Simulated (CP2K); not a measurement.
# A workflow on CHFOSe (SMILES OC(F)=[Se])

We compute energy and forces (PM6), then energy and gradient, then energy and forces, then energy and forces, then energy and forces, then energy and gradient of CHFOSe. 

The calculation is run with CP2K 2026.2.

2 further runs of the same task are left out: 1 that didn't finish, 1 set aside as unsound or not needed.

## (1) Starting point

CHFOSe has 5 atoms, charge 0, and is taken as a singlet. SMILES: `OC(F)=[Se]`. One bond was lengthened or shortened from a relaxed shape.

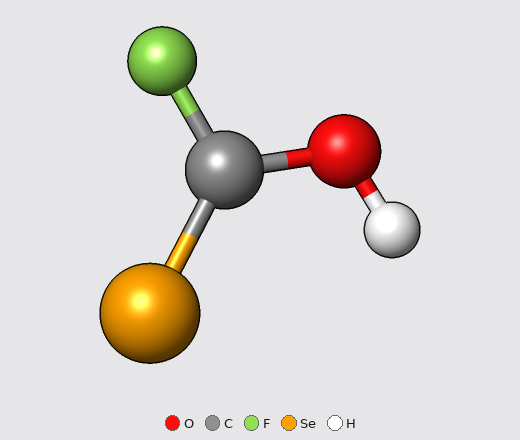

The structure, seen from a chosen angle (oxygen red, carbon grey, fluorine green, selenium orange, hydrogen white).

## (2) Energy and gradient at PM6 (run 1)

Input file mol.inp:

```
&global
 project_name mol
 run_type ENERGY_FORCE
 print_level MEDIUM
&end

&force_eval
 method QS
 &dft
  charge 0
  multiplicity 1
  &qs
   method PM6
   eps_default 1.0E-10
   &se
    &coulomb
     cutoff [angstrom] 50
     rc_range [angstrom] 0
    &end
    &exchange
     cutoff [angstrom] 50
     rc_range [angstrom] 0
    &end
   &end
  &end
  &poisson
   periodic NONE
   poisson_solver ANALYTIC
  &end
  &scf
   scf_guess ATOMIC
   eps_scf 1.0E-07
   max_scf 100
   added_mos 2
   &diagonalization
    algorithm STANDARD
   &end
   &mixing
    method DIRECT_P_MIXING
    alpha 0.4
   &end
  &end
  &print
   &moments
    periodic F
    reference COM
    max_moment 1
   &end
   &mo ON
    energies T
    occupation_numbers T
    ndigits 6
    &each
     qs_scf 0
    &end
    add_last NUMERIC
   &end
   &hirshfeld OFF
   &end
  &end
 &end
 &subsys
  &cell
   abc [angstrom] 18.4 18.7 17.3
   periodic NONE
  &end
  &coord
   UNIT bohr
   O      0.5256217     1.8824847     0.2691008
   C      0.2915980    -0.5890692     0.1601581
   F      2.2641565    -1.6821586     1.2257331
   Se    -2.1803150    -2.3445681    -1.1556015
   H     -0.9013105     2.7334662    -0.4995264
  &end
  &topology
   &center_coordinates
   &end
  &end
 &end
 &print
  &forces ON
  &end
 &end
&end
```

On the command line:

```sh
$ OMP_NUM_THREADS=1 cp2k.psmp -i mol.inp -o mol.out
```

What it wrote:

```text
CP2K| version string:                                       CP2K version 2026.2
[...]
 GLOBAL| Method name                                                        CP2K
[...]
 GLOBAL| Run type                                                   ENERGY_FORCE
[...]
                             - Atoms:                                          5
[...]
                             - Spherical basis functions:                     17
[...]
 Number of electrons:                                                         24
[...]
     1 P_Mix/Diag. 0.40E+00    0.0     0.69818295       -34.2944391225 -3.43E+01
[...]
    21 DIIS/Diag.  0.69E-07    0.0     0.00000006       -38.1951015673  0.00E+00
  *** SCF run converged in    21 steps ***
  Core-core repulsion energy [eV]:                           1318.14238758187003
  Core Hamiltonian energy [eV]:                             -1701.14401589086242
  Two-electron integral energy [eV]:                        -1312.67988375644131
  Electronic energy [eV]:                                   -2357.48395776908274
  Total energy [eV]:                                        -1039.34157018721294
  Atomic reference energy [eV]:                              1036.43409508399623
  Heat of formation [kcal/mol]:                               -67.04797399998418
[...]
 SE_DIPOLE| Moment [Debye]          0.29986078      -2.24682457       0.17251569
 SE_DIPOLE| Derivative [a.u.]       0.00000000       0.00000000       0.00000000
 ENERGY| Total FORCE_EVAL ( QS ) energy [hartree]            -38.195101567272758
 FORCES| Atomic forces [hartree/bohr]
 FORCES|   Atom     x               y               z               |f|
 FORCES|      1  2.51080739E-02  6.51971358E-03  1.34529399E-02   2.92216295E-02
 FORCES|      2 -3.66208994E-03 -2.79467088E-02 -1.81580439E-03   2.82440539E-02
 FORCES|      3  4.26187944E-03  1.50779893E-02  2.18624575E-03   1.58205261E-02
 FORCES|      4 -1.28384358E-02 -1.05407644E-02 -6.80835627E-03   1.79523498E-02
 FORCES|      5 -1.28694276E-02  1.68897704E-02 -7.01502499E-03   2.23628506E-02
 FORCES| Sum     0.00000000E+00  4.44089210E-16 -4.16333634E-17
 FORCES| Total atomic force                                       4.46036504E-16
[...]
```

Wall time 0.89 s (1 thread of Intel Xeon 6975P-C (Granite Rapids), shared host); peak memory 0.18 GiB.

## (3) Energy and forces at PM6 (run 2)

Input file calc.inp:

```
&GLOBAL
 PROJECT_NAME calc
 RUN_TYPE ENERGY_FORCE
 PRINT_LEVEL MEDIUM
&END GLOBAL

&FORCE_EVAL
 METHOD QS
 &DFT
  &QS
   METHOD PM6
   EPS_DEFAULT 1.0E-10
   &SE
    &COULOMB
     CUTOFF [angstrom] 50
     RC_RANGE [angstrom] 0
    &END COULOMB
    &EXCHANGE
     CUTOFF [angstrom] 50
     RC_RANGE [angstrom] 0
    &END EXCHANGE
   &END SE
  &END QS
  &POISSON
   PERIODIC NONE
   POISSON_SOLVER ANALYTIC
  &END POISSON
  &SCF
   SCF_GUESS ATOMIC
   EPS_SCF 1.0E-07
   MAX_SCF 100
   ADDED_MOS 2
   &DIAGONALIZATION
    ALGORITHM STANDARD
   &END DIAGONALIZATION
   &MIXING
    METHOD DIRECT_P_MIXING
    ALPHA 0.4
   &END MIXING
  &END SCF
  &PRINT
   &MOMENTS
    PERIODIC F
    REFERENCE COM
    MAX_MOMENT 1
   &END MOMENTS
   &MO ON
    ENERGIES T
    OCCUPATION_NUMBERS T
    NDIGITS 6
    &EACH
     QS_SCF 0
    &END EACH
    ADD_LAST NUMERIC
   &END MO
   &HIRSHFELD OFF
   &END HIRSHFELD
  &END PRINT
 &END DFT
 &SUBSYS
  &CELL
   ABC 18.6 18.7 17.4
   PERIODIC NONE
  &END CELL
  &COORD
   UNIT bohr
   O      0.0325940     2.1556956     0.0027684
   C     -0.2014297    -0.3158583    -0.1061743
   F      2.2641565    -1.6821586     1.2257331
   Se    -2.6733426    -2.0713572    -1.4219339
   H     -1.3943382     3.0066771    -0.7658588
  &END COORD
  &TOPOLOGY
   &CENTER_COORDINATES
   &END CENTER_COORDINATES
  &END TOPOLOGY
 &END SUBSYS
 &PRINT
  &FORCES ON
  &END FORCES
 &END PRINT
&END FORCE_EVAL
```

On the command line:

```sh
$ OMP_NUM_THREADS=1 cp2k.psmp -i calc.inp > calc.out 2>&1
```

What it wrote:

```text
CP2K| version string:                                       CP2K version 2026.2
[...]
 GLOBAL| Method name                                                        CP2K
[...]
 GLOBAL| Run type                                                   ENERGY_FORCE
[...]
                             - Atoms:                                          5
[...]
                             - Spherical basis functions:                     17
[...]
 Number of electrons:                                                         24
[...]
     1 P_Mix/Diag. 0.40E+00    0.0     0.80119430       -34.4663990280 -3.45E+01
[...]
    33 DIIS/Diag.  0.13E-06    0.0     0.00000009       -38.1411952026 -6.39E-14
  *** SCF run converged in    33 steps ***
  Core-core repulsion energy [eV]:                           1245.61671513963529
  Core Hamiltonian energy [eV]:                             -1699.93948327024805
  Two-electron integral energy [eV]:                        -1167.10387055240449
  Electronic energy [eV]:                                   -2283.49141854645040
  Total energy [eV]:                                        -1037.87470340681489
  Atomic reference energy [eV]:                              1036.43409508399623
  Heat of formation [kcal/mol]:                               -33.22121976750321
[...]
 SE_DIPOLE| Moment [Debye]          1.26890239      -2.62984501       0.69506340
 SE_DIPOLE| Derivative [a.u.]       0.00000000       0.00000000       0.00000000
 ENERGY| Total FORCE_EVAL ( QS ) energy [hartree]            -38.141195202637590
 FORCES| Atomic forces [hartree/bohr]
 FORCES|   Atom     x               y               z               |f|
 FORCES|      1  3.67400090E-02 -1.92636561E-02  1.98532588E-02   4.59898749E-02
 FORCES|      2  6.12700889E-02 -5.40025527E-02  3.31929275E-02   8.81593440E-02
 FORCES|      3 -9.15188875E-02  6.55485747E-02 -4.95381829E-02   1.22989243E-01
 FORCES|      4  7.20647875E-03 -7.64958842E-03  3.93131299E-03   1.12207291E-02
 FORCES|      5 -1.36976891E-02  1.53672225E-02 -7.43931632E-03   2.18888475E-02
 FORCES| Sum     3.33066907E-16  9.99200722E-16 -2.22044605E-16
 FORCES| Total atomic force                                       1.07640116E-15
[...]
```

It took 0.89 s on 1 thread of Intel Xeon 6975P-C (Granite Rapids), shared host; peak memory 0.19 GiB.

## (4) Energy and gradient at PM6 (run 3)

Input file molecule.inp:

```
&GLOBAL
  PROJECT_NAME molecule
  RUN_TYPE ENERGY_FORCE
  PRINT_LEVEL MEDIUM
&END

&FORCE_EVAL
  METHOD Quickstep
  &DFT
    &QS
      METHOD PM6
      EPS_DEFAULT 1.0E-10
      &SE
        &COULOMB
          CUTOFF [angstrom] 50
          RC_RANGE [angstrom] 0
        &END
        &EXCHANGE
          CUTOFF [angstrom] 50
          RC_RANGE [angstrom] 0
        &END
      &END
    &END
    &POISSON
      PERIODIC NONE
      POISSON_SOLVER ANALYTIC
    &END
    &SCF
      SCF_GUESS ATOMIC
      EPS_SCF 1.0E-07
      MAX_SCF 100
      ADDED_MOS 2
      &DIAGONALIZATION
        ALGORITHM STANDARD
      &END
      &MIXING
        METHOD DIRECT_P_MIXING
        ALPHA 0.4
      &END
    &END
    &PRINT
      &MOMENTS
        PERIODIC F
        REFERENCE COM
        MAX_MOMENT 1
      &END
      &MO ON
        ENERGIES T
        OCCUPATION_NUMBERS T
        NDIGITS 6
        &EACH
          QS_SCF 0
        &END
        ADD_LAST NUMERIC
      &END
      &HIRSHFELD OFF
      &END
    &END
  &END
  &SUBSYS
    &CELL
      ABC 18.9 18.7 17.5
      PERIODIC NONE
    &END
    &COORD
      UNIT bohr
      O     -0.4605829     2.4289878    -0.2636451
      C     -0.6946066    -0.0425661    -0.3725879
      F      2.2641565    -1.6821586     1.2257331
      Se    -3.1665196    -1.7980650    -1.6883475
      H     -1.8875151     3.2799693    -1.0322723
    &END
    &TOPOLOGY
      &CENTER_COORDINATES
      &END
    &END
  &END
  &PRINT
    &FORCES ON
    &END
  &END
&END
```

On the command line:

```sh
$ OMP_NUM_THREADS=1 cp2k.psmp -i molecule.inp -o molecule.out
```

What it wrote:

```text
CP2K| version string:                                       CP2K version 2026.2
[...]
 GLOBAL| Method name                                                        CP2K
[...]
 GLOBAL| Run type                                                   ENERGY_FORCE
[...]
                             - Atoms:                                          5
[...]
                             - Spherical basis functions:                     17
[...]
 Number of electrons:                                                         24
[...]
     1 P_Mix/Diag. 0.40E+00    0.0     0.84636024       -34.5275590819 -3.45E+01
[...]
    48 DIIS/Diag.  0.11E-06    0.0     0.00000009       -38.0687138613 -8.53E-14
  *** SCF run converged in    48 steps ***
  Core-core repulsion energy [eV]:                           1185.80166790298040
  Core Hamiltonian energy [eV]:                             -1702.84346049404508
  Two-electron integral energy [eV]:                        -1037.72118642793839
  Electronic energy [eV]:                                   -2221.70405370801427
  Total energy [eV]:                                        -1035.90238580503342
  Atomic reference energy [eV]:                              1036.43409508399623
  Heat of formation [kcal/mol]:                                12.26150823166173
[...]
 SE_DIPOLE| Moment [Debye]          2.64310401      -3.09083777       1.43546435
 SE_DIPOLE| Derivative [a.u.]       0.00000000       0.00000000       0.00000000
 ENERGY| Total FORCE_EVAL ( QS ) energy [hartree]            -38.068713861292444
 FORCES| Atomic forces [hartree/bohr]
 FORCES|   Atom     x               y               z               |f|
 FORCES|      1  3.97652360E-02 -2.87672468E-02  2.15283049E-02   5.35938093E-02
 FORCES|      2  3.27029341E-02 -2.99729966E-02  1.77048414E-02   4.77632058E-02
 FORCES|      3 -7.87255703E-02  5.15945688E-02 -4.25803985E-02   1.03309270E-01
 FORCES|      4  1.95934534E-02 -8.79905568E-03  1.05856855E-02   2.39454283E-02
 FORCES|      5 -1.33360532E-02  1.59447302E-02 -7.23843340E-03   2.20108986E-02
 FORCES| Sum    -2.49800181E-16 -1.22124533E-15  1.80411242E-16
 FORCES| Total atomic force                                       1.25951915E-15
[...]
```

Run time: 0.97 s. Hardware: 1 thread of Intel Xeon 6975P-C (Granite Rapids), shared host; peak memory 0.18 GiB.

[end of part 1 of 2]
